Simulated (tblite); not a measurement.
# Run report: C$_{3}$H$_{9}$BOSi, geometry relaxation (part 1 of 4)

C$_{3}$H$_{9}$BOSi, computed with GFN2-xTB geometry optimisation, gas phase (tblite 0.8.0).

It belongs to a series of runs on one base structure; here: BH inserted into a C-O bond.

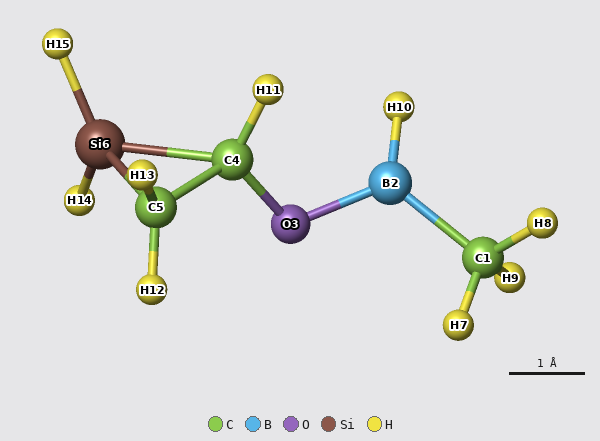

The starting structure (ball-and-stick view, seen at a tilt; atoms are numbered from 1 in the order of the input).

**Input**
```
{"job": {"kind": "relax", "xc": "GFN2-xTB", "basis": "xTB"}, "charge": 0, "multiplicity": 1}
C      2.812700    -0.295000    -0.231000
B      1.485800     0.254600     0.485000
O      0.265900     0.335100    -0.310400
C     -0.830800    -0.108400     0.435600
C     -1.928000    -0.805800    -0.331900
Si    -2.400400     0.907200     0.233000
H      2.520300    -0.836600    -1.144900
H      3.322400    -1.042200     0.431100
H      3.466200     0.556600    -0.496000
H      1.579400     0.956000     1.461100
H     -0.638900    -0.461300     1.479000
H     -1.783500    -0.912900    -1.422200
H     -2.446300    -1.686000     0.132600
H     -2.213300     2.057400    -0.651700
H     -3.216100     1.089200     1.444800
```

The first line tells a small driver script what to run in tblite; the rest is the geometry in Å.

Hardware: 1 CPU thread, shared host.

Run as:
```bash
OMP_NUM_THREADS=1 python <driver script> task.json out
```

**What the program printed**
```
step      E/eV     max force
  0    -489.32309    3.408
  1    -489.65050    2.182
  2    -489.85592    2.042
  3    -489.95724    1.145
  4    -490.02508    0.607
  5    -490.05680    0.686
  6    -490.11740    0.612
  7    -490.14004    0.379
  8    -490.16477    0.374
  9    -490.18157    0.385
 10    -490.19655    0.265
 11    -490.20419    0.226
 12    -490.21152    0.236
 13    -490.21976    0.240
 14    -490.22773    0.193
 15    -490.23450    0.212
 16    -490.24098    0.274
 17    -490.24824    0.291
 18    -490.25633    0.217
 19    -490.26352    0.219
 20    -490.26888    0.174
 21    -490.27328    0.174
 22    -490.27774    0.199
 23    -490.28232    0.229
 24    -490.28684    0.227
 25    -490.29104    0.173
 26    -490.29455    0.166
 27    -490.29760    0.134
 28    -490.30060    0.154
 29    -490.30407    0.152
 30    -490.30852    0.173
 31    -490.31381    0.180
 32    -490.31955    0.210
 33    -490.32582    0.244
 34    -490.33262    0.214
 35    -490.33934    0.228
 36    -490.34523    0.227
 37    -490.34973    0.166
 38    -490.35314    0.127
 39    -490.35606    0.148
 40    -490.35844    0.152
 41    -490.36014    0.171
 42    -490.36179    0.109
 43    -490.36313    0.080
 44    -490.36434    0.070
 45    -490.36492    0.067
 46    -490.36555    0.054
 47    -490.36599    0.051
 48    -490.36644    0.047
 49    -490.36689    0.054
 50    -490.36738    0.053
 51    -490.36779    0.055
 52    -490.36809    0.039
 53    -490.36831    0.041
 54    -490.36855    0.044
 55    -490.36892    0.050
 56    -490.36953    0.071
 57    -490.37039    0.091
 58    -490.37135    0.088
 59    -490.37232    0.081
 60    -490.37329    0.085
 61    -490.37415    0.070
 62    -490.37493    0.060
 63    -490.37553    0.053
 64    -490.37597    0.050
 65    -490.37635    0.056
 66    -490.37689    0.068
 67    -490.37780    0.093
 68    -490.37926    0.106
 69    -490.38100    0.144
 70    -490.38279    0.148
 71    -490.38405    0.126
 72    -490.38532    0.065
 73    -490.38605    0.062
 74    -490.38670    0.080
 75    -490.38757    0.083
 76    -490.38861    0.076
 77    -490.38959    0.074
 78    -490.39034    0.059
 79    -490.39093    0.059
 80    -490.39145    0.064
 81    -490.39188    0.058
 82    -490.39223    0.043
 83    -490.39250    0.042
 84    -490.39280    0.040
 85    -490.39298    0.030
 86    -490.39309    0.038
 87    -490.39321    0.039
 88    -490.39343    0.052
 89    -490.39373    0.060
 90    -490.39407    0.059
 91    -490.39438    0.052
 92    -490.39468    0.041
 93    -490.39503    0.059
 94    -490.39541    0.060
 95    -490.39569    0.033
 96    -490.39584    0.026
 97    -490.39596    0.025
 98    -490.39613    0.046
 99    -490.39637    0.057
100    -490.39664    0.068
101    -490.39687    0.042
102    -490.39706    0.040
103    -490.39725    0.038
104    -490.39739    0.033
105    -490.39754    0.039
106    -490.39765    0.034
107    -490.39773    0.024
108    -490.39779    0.024
109    -490.39786    0.030
110    -490.39796    0.038
111    -490.39808    0.035
112    -490.39818    0.019
113    -490.39823    0.011
114    -490.39825    0.012
115    -490.39827    0.014
116    -490.39832    0.024
117    -490.39845    0.042
118    -490.39869    0.058
119    -490.39910    0.061
120    -490.39961    0.061
121    -490.40021    0.042
122    -490.40062    0.057
123    -490.40066    0.070
124    -490.40108    0.051
125    -490.40127    0.036
126    -490.40156    0.030
127    -490.40179    0.039
128    -490.40222    0.060
129    -490.40161    0.157
130    -490.40258    0.024
131    -490.40272    0.020
132    -490.40249    0.108
133    -490.40291    0.018
134    -490.40296    0.015
135    -490.40302    0.022
136    -490.40305    0.016
137    -490.40308    0.015
138    -490.40313    0.023
139    -490.40318    0.025
140    -490.40326    0.022
141    -490.40332    0.013
142    -490.40336    0.012
143    -490.40337    0.010
```

**Trajectory as extended XYZ (Å, eV, eV/Å), 53 of the 144 frames kept, from step=0 to step=143**
```
15
Properties=species:S:1:pos:R:3:forces:R:3 step=0 energy=-489.32309
C     2.8127   -0.2950   -0.2310   -0.5970  -0.4760   0.1830
B     1.4858    0.2546    0.4850   -0.8250   1.4470  -1.7640
O     0.2659    0.3351   -0.3104    2.4320  -1.4650   1.8850
C    -0.8308   -0.1084    0.4356   -0.3420   0.5680   1.1730
C    -1.9280   -0.8058   -0.3319   -0.8980  -1.1030  -0.6030
Si   -2.4004    0.9072    0.2330   -0.5500   1.2050   0.3880
H     2.5203   -0.8366   -1.1449    0.3720   0.3160   0.2480
H     3.3224   -1.0422    0.4311   -0.1370   0.9420  -0.5920
H     3.4662    0.5566   -0.4960   -0.1530  -0.7480   0.2700
H     1.5794    0.9560    1.4611   -0.3380  -0.8260  -0.1320
H    -0.6389   -0.4613    1.4790    0.1810  -0.0790  -1.0520
H    -1.7835   -0.9129   -1.4222    0.1330  -0.1750   0.8030
H    -2.4463   -1.6860    0.1326    0.8020   0.8020  -0.5070
H    -2.2133    2.0574   -0.6517   -0.1910  -0.2970   0.0870
H    -3.2161    1.0892    1.4448    0.1100  -0.1120  -0.3860
15
Properties=species:S:1:pos:R:3:forces:R:3 step=3 energy=-489.95724
C     2.7810   -0.2968   -0.2312    0.0720   0.3170  -0.2770
B     1.4878    0.3356    0.4205    0.4270   0.1760   0.2920
O     0.3353    0.2289   -0.2248   -0.5320  -0.9890  -0.2220
C    -0.8556   -0.0679    0.4643    0.0580   0.0740  -0.1380
C    -1.9557   -0.8015   -0.3401    0.0650   0.8030   0.2720
Si   -2.4148    0.9439    0.2449   -0.0100  -0.0070  -0.0860
H     2.5393   -0.8255   -1.1414   -0.0060  -0.0820  -0.2610
H     3.3158   -0.9942    0.4084   -0.0930   0.1650   0.1670
H     3.4598    0.5110   -0.4806    0.3130  -0.0240  -0.0680
H     1.5589    0.9055    1.4564   -0.0690  -0.1840   0.2430
H    -0.6290   -0.4747    1.4385   -0.1190  -0.2390   0.1640
H    -1.7719   -0.9272   -1.3926    0.1930  -0.0960  -0.0750
H    -2.4111   -1.6635    0.1144    0.0920  -0.1290   0.0860
H    -2.2261    2.0490   -0.6541   -0.1560   0.1790  -0.2260
H    -3.2183    1.0853    1.4314   -0.2350   0.0370   0.1270
15
Properties=species:S:1:pos:R:3:forces:R:3 step=6 energy=-490.11740
C     2.7869   -0.2643   -0.2664    0.2100   0.0780   0.0180
B     1.4995    0.3632    0.4123   -0.2370  -0.5500  -0.1250
O     0.3479    0.0728   -0.2130    0.3500   0.1270   0.2670
C    -0.8576   -0.0592    0.4762   -0.0460  -0.3030   0.0450
C    -1.9700   -0.7460   -0.3274   -0.0550  -0.4160  -0.0820
Si   -2.4249    0.9797    0.2465    0.2010   0.1500   0.0990
H     2.5462   -0.8256   -1.1703    0.0770   0.1980   0.0960
H     3.2928   -0.9501    0.4204   -0.1850   0.1090  -0.0440
H     3.5144    0.5022   -0.4944    0.2340   0.0950  -0.2300
H     1.5414    0.8671    1.4896   -0.0700  -0.0380  -0.1460
H    -0.6530   -0.5083    1.4466   -0.2810   0.0490   0.0890
H    -1.7416   -0.9353   -1.3726    0.0680   0.1990   0.1310
H    -2.3796   -1.6494    0.1143   -0.0820   0.1830   0.0560
H    -2.2563    2.0711   -0.6871   -0.1610   0.0560  -0.0620
H    -3.2504    1.0899    1.4393   -0.0230   0.0610  -0.1130
15
Properties=species:S:1:pos:R:3:forces:R:3 step=8 energy=-490.16477
C     2.8061   -0.2452   -0.2804   -0.0050   0.1030   0.0530
B     1.4938    0.3299    0.4141    0.3600  -0.0460   0.0900
O     0.3593    0.0316   -0.2064   -0.2050  -0.0200   0.2680
C    -0.8574   -0.0802    0.4794   -0.0580  -0.0580   0.0240
C    -1.9743   -0.7457   -0.3252   -0.0100   0.0040   0.0350
Si   -2.4132    0.9962    0.2507    0.2610  -0.0550   0.0270
H     2.5516   -0.8147   -1.1770    0.1730   0.2150   0.0980
H     3.2741   -0.9334    0.4266    0.0190   0.0480  -0.0920
H     3.5520    0.5114   -0.5167   -0.0460  -0.0830  -0.0810
H     1.5330    0.8559    1.4941   -0.0740  -0.1850  -0.3050
H    -0.6822   -0.5170    1.4624   -0.1620   0.0610   0.0090
H    -1.7267   -0.9242   -1.3619    0.0230   0.1100  -0.0470
H    -2.3790   -1.6378    0.1213   -0.2490  -0.0730   0.0830
H    -2.2771    2.0846   -0.7037   -0.1300  -0.0800   0.0660
H    -3.2643    1.0965    1.4368    0.1030   0.0570  -0.2280
15
Properties=species:S:1:pos:R:3:forces:R:3 step=11 energy=-490.20419
C     2.8224   -0.2204   -0.2880    0.0020  -0.0380  -0.0060
B     1.5099    0.3034    0.4165   -0.0800   0.1420  -0.0350
O     0.3624   -0.0133   -0.1731   -0.0070  -0.1060  -0.0500
C    -0.8612   -0.1017    0.4899    0.0450   0.0170   0.0920
C    -1.9823   -0.7467   -0.3201   -0.0150   0.0330   0.0480
Si   -2.3809    1.0079    0.2553    0.0110  -0.0530  -0.0850
H     2.5739   -0.7855   -1.1788    0.0680   0.0080  -0.1450
H     3.2647   -0.9141    0.4232    0.2180  -0.0530  -0.0230
H     3.5809    0.5129   -0.5419   -0.0490   0.0690   0.0680
H     1.5202    0.8280    1.4749    0.0680   0.0120   0.1270
H    -0.7240   -0.5210    1.4807   -0.0440  -0.0270   0.1690
H    -1.7125   -0.9051   -1.3553   -0.0690  -0.0120  -0.0040
H    -2.4038   -1.6322    0.1320   -0.1980  -0.0040  -0.0790
H    -2.3089    2.0873   -0.7116   -0.0360  -0.0490   0.0260
H    -3.2652    1.1087    1.4105    0.0840   0.0600  -0.1040
15
Properties=species:S:1:pos:R:3:forces:R:3 step=14 energy=-490.22773
C     2.8322   -0.2138   -0.2918    0.0510  -0.0620  -0.0470
B     1.5124    0.3072    0.4125   -0.0880  -0.1720  -0.0100
O     0.3621   -0.0519   -0.1545    0.1280  -0.0060   0.0610
C    -0.8598   -0.1159    0.5116   -0.0730  -0.1700   0.0210
C    -1.9893   -0.7489   -0.3105   -0.0100  -0.1490  -0.0170
Si   -2.3582    1.0061    0.2449   -0.0950   0.0590  -0.0270
H     2.6010   -0.7639   -1.1995    0.0140  -0.0220  -0.0200
H     3.2957   -0.9097    0.4117    0.0530   0.0430  -0.1240
H     3.5853    0.5250   -0.5436   -0.0310   0.1460   0.1020
H     1.5238    0.8132    1.4792    0.0690   0.0950   0.0940
H    -0.7548   -0.5246    1.5158    0.0630   0.0150  -0.0020
H    -1.7171   -0.8956   -1.3500   -0.0470  -0.0690   0.1090
H    -2.4542   -1.6276    0.1236   -0.0320   0.1190  -0.1160
H    -2.3329    2.0812   -0.7129    0.0490   0.1100  -0.1490
H    -3.2505    1.1272    1.3773   -0.0500   0.0650   0.1240
15
Properties=species:S:1:pos:R:3:forces:R:3 step=16 energy=-490.24098
C     2.8418   -0.2128   -0.2983   -0.0290   0.0760  -0.0170
B     1.5110    0.2971    0.4145    0.1560  -0.1640   0.1540
O     0.3643   -0.0764   -0.1430   -0.0640  -0.0540   0.1620
C    -0.8628   -0.1361    0.5248   -0.0710  -0.0160  -0.0640
C    -1.9933   -0.7560   -0.3042   -0.0470   0.0550  -0.0080
Si   -2.3513    1.0070    0.2350   -0.0450   0.0500   0.0070
H     2.6183   -0.7535   -1.2157    0.0280   0.0090   0.0490
H     3.3210   -0.9063    0.3966    0.0050   0.0270  -0.1230
H     3.5848    0.5449   -0.5362   -0.1000   0.0810   0.0850
H     1.5324    0.8121    1.4894    0.0400  -0.0070  -0.1310
H    -0.7685   -0.5264    1.5395    0.0900   0.0010  -0.1090
H    -1.7237   -0.8959   -1.3411    0.0310  -0.1090  -0.0120
H    -2.4903   -1.6191    0.1108   -0.0470  -0.0400   0.0050
H    -2.3432    2.0854   -0.7248    0.0850   0.0390  -0.1060
H    -3.2449    1.1438    1.3668   -0.0310   0.0520   0.1070
15
Properties=species:S:1:pos:R:3:forces:R:3 step=19 energy=-490.26352
C     2.8523   -0.2031   -0.3095   -0.0360   0.0460   0.0600
B     1.5210    0.2576    0.4352   -0.0010  -0.0520   0.0790
O     0.3672   -0.1271   -0.1001   -0.0780  -0.1070  -0.0310
C    -0.8776   -0.1655    0.5404    0.0150   0.2180  -0.0200
C    -2.0111   -0.7614   -0.2974   -0.0920   0.1340  -0.0400
Si   -2.3486    1.0172    0.2201    0.0570  -0.0110   0.0290
H     2.6503   -0.7340   -1.2366   -0.0080   0.0990  -0.0020
H     3.3663   -0.8978    0.3530    0.0330  -0.0510   0.0150
H     3.5662    0.5924   -0.5100   -0.1160   0.0630  -0.0210
H     1.5550    0.8104    1.4900    0.0420  -0.0490  -0.0850
H    -0.7783   -0.5309    1.5617   -0.0820  -0.0590  -0.0440
H    -1.7299   -0.9150   -1.3281    0.0650  -0.0670  -0.0750
H    -2.5551   -1.6088    0.0897    0.0200  -0.0520   0.1250
H    -2.3444    2.0945   -0.7583    0.1070  -0.1400   0.0610
H    -3.2378    1.1795    1.3640    0.0720   0.0290  -0.0500
15
Properties=species:S:1:pos:R:3:forces:R:3 step=22 energy=-490.27774
C     2.8537   -0.1965   -0.3070    0.0240  -0.0760   0.0080
B     1.5223    0.2259    0.4512   -0.1160  -0.0150  -0.1140
O     0.3649   -0.1629   -0.0788    0.0510   0.0030  -0.0890
C    -0.8872   -0.1602    0.5460   -0.0090  -0.1410  -0.0020
C    -2.0302   -0.7556   -0.3003    0.0800  -0.0930   0.0040
Si   -2.3420    1.0236    0.2167    0.0100   0.0090   0.0060
H     2.6651   -0.7095   -1.2459   -0.0490   0.0800  -0.0380
H     3.3943   -0.8980    0.3286    0.0270   0.0200   0.0200
H     3.5374    0.6275   -0.4962   -0.0780   0.0440   0.0100
H     1.5727    0.8054    1.4809   -0.0160  -0.0030   0.1020
H    -0.7940   -0.5391    1.5636   -0.1530  -0.0110  -0.0070
H    -1.7269   -0.9345   -1.3263   -0.0330   0.0140   0.0770
H    -2.5824   -1.6041    0.0932    0.1320   0.1410   0.0490
H    -2.3272    2.0829   -0.7708    0.1030  -0.0110  -0.0250
H    -3.2249    1.2031    1.3589    0.0280   0.0380  -0.0010
15
Properties=species:S:1:pos:R:3:forces:R:3 step=25 energy=-490.29104
C     2.8573   -0.1948   -0.3049   -0.0690   0.0550  -0.0520
B     1.5139    0.1943    0.4568    0.0950   0.0780   0.0300
O     0.3614   -0.2038   -0.0717   -0.0200   0.0550   0.0770
C    -0.8947   -0.1747    0.5492    0.0420  -0.1260  -0.0380
C    -2.0366   -0.7547   -0.3000    0.0680   0.0000   0.0440
Si   -2.3288    1.0289    0.2131    0.0310  -0.0110  -0.0350
H     2.6736   -0.6712   -1.2632   -0.0210  -0.0280  -0.0120
H     3.4268   -0.8947    0.3089   -0.0130   0.0860  -0.0560
H     3.4980    0.6681   -0.4825   -0.0330  -0.0470   0.0730
H     1.5847    0.7938    1.4835   -0.1300  -0.1100  -0.0300
H    -0.8376   -0.5517    1.5688    0.0020  -0.0190   0.0140
H    -1.7271   -0.9507   -1.3173   -0.0450   0.0080  -0.0310
H    -2.5938   -1.5837    0.1097   -0.0060  -0.0450   0.0640
H    -2.2945    2.0688   -0.7874    0.1050   0.0700  -0.0840
H    -3.2071    1.2340    1.3510   -0.0050   0.0330   0.0350
15
Properties=species:S:1:pos:R:3:forces:R:3 step=28 energy=-490.30060
C     2.8521   -0.1873   -0.3109   -0.0050   0.0580  -0.0280
B     1.5146    0.1779    0.4625   -0.0420  -0.0380   0.0430
O     0.3618   -0.2335   -0.0531   -0.0110  -0.0010  -0.0310
C    -0.8967   -0.1998    0.5522   -0.0050   0.1380   0.0690
C    -2.0373   -0.7585   -0.2954   -0.0830  -0.0140  -0.0130
Si   -2.3140    1.0341    0.2048    0.0660   0.0000  -0.0200
H     2.6788   -0.6443   -1.2801   -0.0300  -0.0250  -0.0060
H     3.4520   -0.8782    0.2821   -0.0540   0.0350  -0.0300
H     3.4638    0.6977   -0.4607    0.0660   0.0410  -0.0240
H     1.5770    0.7705    1.4862   -0.0790  -0.0220   0.0850
H    -0.8698   -0.5653    1.5763    0.0960  -0.0430   0.0380
H    -1.7351   -0.9641   -1.3123   -0.0470  -0.0160  -0.0420
H    -2.6062   -1.5718    0.1280   -0.0370  -0.0810   0.0150
H    -2.2538    2.0661   -0.8124    0.0940  -0.0400   0.0260
H    -3.1915    1.2644    1.3468    0.0710   0.0080  -0.0830
```

Time and hardware: the GFN2-xTB geometry optimisation behind this (15 atoms in its input) took 2.6 s of wall time on one thread of Intel Xeon at 2.5 GHz, with a peak memory of 0.18 GiB. The machine was shared with other jobs, which can slow a run.
